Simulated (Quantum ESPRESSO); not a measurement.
# Band gap under strain: 1T-GeF₂ monolayer

Runs of 1T-GeF₂ monolayer, by PBE in Quantum ESPRESSO; each point is a run of its own.

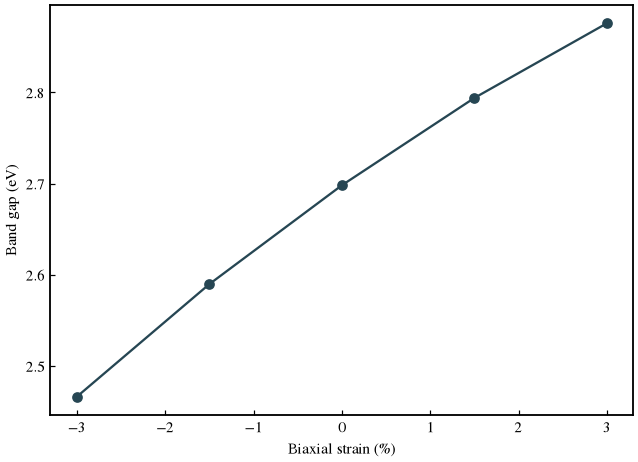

The gap is 2.70 eV in the starting cell, from which the strain counts, 2.47 eV at −3 % and 2.88 eV at +3 %. The gaps are taken between the mesh's k-points, so a finer mesh can make them a little smaller.

```
Biaxial strain (%)  Band gap (eV)
                −3           2.47
              −1.5           2.59
                 0           2.70
               1.5           2.79
                 3           2.88
```

Unless a measurement is named, the values are calculated.

Measured cost: 15 min on 2 MPI ranks of Arm Neoverse V2, shared host (Quantum ESPRESSO, whole script of 5 runs, PBE, GeF2, k-mesh 18×18×1, cutoff 60 Ry).

[This study's Quantum ESPRESSO runs used version 7.5.]
